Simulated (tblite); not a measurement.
# C$_{3}$H$_{10}$BNO: saddle-point search

The run: saddle-point search of C$_{3}$H$_{10}$BNO. Method and program: GFN2-xTB saddle search (eigenvector following) and harmonic vibrations, gas phase (tblite 0.8.0).

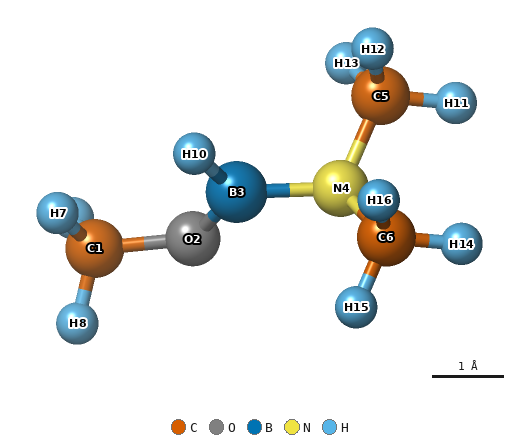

**Figure 1.** The structure as given in the input (ball-and-stick view, seen at a tilt; atoms are numbered from 1 in the order of the input).

### The input
```
{"job": {"xc": "GFN2-xTB", "basis": "xTB", "kind": "saddle"}, "charge": 0, "multiplicity": 1}
C      2.649985     0.141948     0.209910
O      1.270759    -0.113197     0.151387
B      0.339095     0.772842    -0.188349
N     -1.071729     0.341092    -0.198957
C     -1.918825     0.977662     0.791536
C     -1.700201     0.321672    -1.506065
H      2.879429     1.174064    -0.070434
H      3.162066    -0.542397    -0.470644
H      2.998081    -0.043942     1.228769
H      0.617284     1.888472    -0.478881
H     -2.866033     0.435969     0.850818
H     -2.134861     2.032023     0.560186
H     -1.427288     0.929086     1.761704
H     -2.648165    -0.217570    -1.437352
H     -1.049747    -0.202675    -2.204036
H     -1.900786     1.328858    -1.902604
```

The first line tells a small driver script what to run in tblite; the rest is the geometry in Å.

Run on 1 CPU thread, shared host.

Launch command:
```bash
OMP_NUM_THREADS=1 python <driver script> task.json out
```

### Output
```
step      E/eV     max force
  0    -538.18975   0.2899
  1    -538.19731   0.0075
  2    -538.19732   0.0000
lowest wavenumbers (cm-1): -196.9 117.7 130.2 140.3 204.4 219.5
```

### Trajectory as extended XYZ (Å, eV, eV/Å), 3 frames, from step=0 to step=2
```
16
Properties=species:S:1:pos:R:3:forces:R:3 step=0 energy=-538.18975
C     2.6500    0.1419    0.2099   -0.0510   0.0310  -0.0140
O     1.2708   -0.1132    0.1514   -0.2770   0.0720  -0.0460
B     0.3391    0.7728   -0.1883    0.0620  -0.1440   0.0480
N    -1.0717    0.3411   -0.1990   -0.0400  -0.1160   0.0280
C    -1.9188    0.9777    0.7915    0.0750  -0.1040  -0.0010
C    -1.7002    0.3217   -1.5061    0.0680  -0.0850   0.0680
H     2.8794    1.1741   -0.0704    0.0210   0.0120  -0.0010
H     3.1621   -0.5424   -0.4706   -0.0060   0.0020   0.0040
H     2.9981   -0.0439    1.2288   -0.0040  -0.0020  -0.0060
H     0.6173    1.8885   -0.4789    0.1610   0.2040  -0.0430
H    -2.8660    0.4360    0.8508    0.0100   0.0160  -0.0040
H    -2.1349    2.0320    0.5602    0.0010   0.0410  -0.0180
H    -1.4273    0.9291    1.7617   -0.0150   0.0060  -0.0070
H    -2.6482   -0.2176   -1.4374    0.0090   0.0160  -0.0030
H    -1.0497   -0.2027   -2.2040   -0.0150   0.0070   0.0000
H    -1.9008    1.3289   -1.9026    0.0000   0.0440  -0.0060
16
Properties=species:S:1:pos:R:3:forces:R:3 step=1 energy=-538.19731
C     2.6338    0.1438    0.2086    0.0000   0.0010   0.0010
O     1.2523   -0.0977    0.1468    0.0070  -0.0020   0.0020
B     0.3381    0.7959   -0.1954   -0.0010  -0.0010   0.0000
N    -1.0649    0.3411   -0.1983   -0.0050   0.0010  -0.0010
C    -1.9117    0.9706    0.7938    0.0000   0.0000   0.0020
C    -1.6935    0.3132   -1.5028    0.0000  -0.0010  -0.0020
H     2.8771    1.1755   -0.0633   -0.0010  -0.0040   0.0010
H     3.1400   -0.5409   -0.4759    0.0000   0.0010   0.0000
H     2.9787   -0.0541    1.2262   -0.0010   0.0000  -0.0020
H     0.6410    1.9157   -0.4871    0.0020   0.0050  -0.0010
H    -2.8627    0.4357    0.8441    0.0010   0.0010   0.0000
H    -2.1214    2.0303    0.5709    0.0000  -0.0020   0.0000
H    -1.4258    0.9121    1.7659   -0.0010   0.0000  -0.0020
H    -2.6467   -0.2152   -1.4296    0.0020   0.0010  -0.0010
H    -1.0493   -0.2224   -2.1975   -0.0020   0.0010   0.0020
H    -1.8858    1.3202   -1.9096    0.0000  -0.0020   0.0010
16
Properties=species:S:1:pos:R:3:forces:R:3 step=2 energy=-538.19732
C     2.6339    0.1434    0.2089    0.0000   0.0000   0.0000
O     1.2523   -0.0974    0.1468    0.0000   0.0000   0.0000
B     0.3384    0.7965   -0.1957    0.0000   0.0000   0.0000
N    -1.0648    0.3421   -0.1987    0.0000   0.0000   0.0000
C    -1.9117    0.9707    0.7938    0.0000   0.0000   0.0000
C    -1.6938    0.3134   -1.5030    0.0000   0.0000   0.0000
H     2.8778    1.1748   -0.0633    0.0000   0.0000   0.0000
H     3.1398   -0.5417   -0.4753    0.0000   0.0000   0.0000
H     2.9784   -0.0544    1.2266    0.0000   0.0000   0.0000
H     0.6420    1.9164   -0.4874    0.0000   0.0000   0.0000
H    -2.8619    0.4346    0.8451    0.0000   0.0000   0.0000
H    -2.1231    2.0299    0.5707    0.0000   0.0000   0.0000
H    -1.4251    0.9131    1.7655    0.0000   0.0000   0.0000
H    -2.6461   -0.2165   -1.4297    0.0000   0.0000   0.0000
H    -1.0490   -0.2210   -2.1979    0.0000   0.0000   0.0000
H    -1.8879    1.3201   -1.9095    0.0000   0.0000   0.0000
```

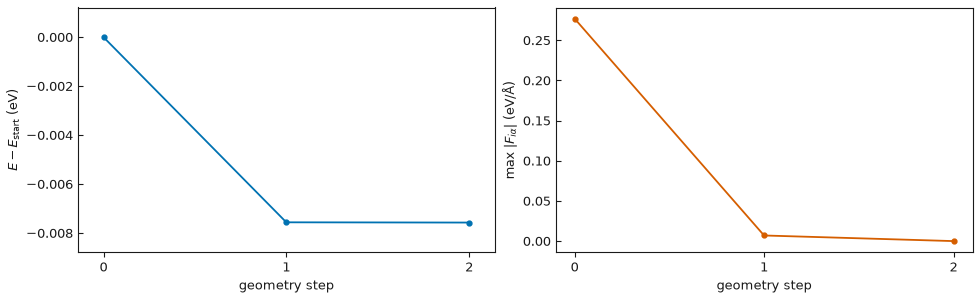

**Figure 2.** Progress of the saddle-point search, step by step (steps are counted from 0).

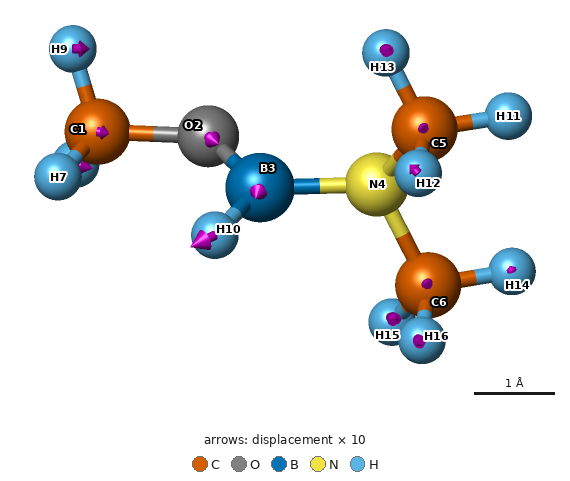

**Figure 3.** The starting structure with the displacements as pink arrows, magnified 10 times (ball-and-stick view, seen at a tilt). The two geometries are laid on each other by the best rigid fit. H10 moves most after the best rigid fit: 0.038 Å. Largest moves by element: H 0.038 Å, B 0.025 Å, O 0.025 Å, C 0.016 Å, N 0.007 Å. Distances before and after: B3–H10 1.186 → 1.196 Å, O2–B3 1.330 → 1.323 Å. Among the angles that change: N4–B3–H10 119.9° → 122.0°. The energy falls by 0.008 eV in 2 geometry steps. Largest force component: 0.28 eV/Å at the start, under 0.0001 eV/Å at the end. (Atoms are counted from 1 in the order of the input.)

### Results in brief

```csv
quantity,value
outcome,converged
total energy,−538.1973 eV
point group,Cs
wall time,1.9 s
peak memory,0.2 GiB
```

Hardware: one thread of Intel Xeon Platinum 8488C. The machine was shared with other jobs.
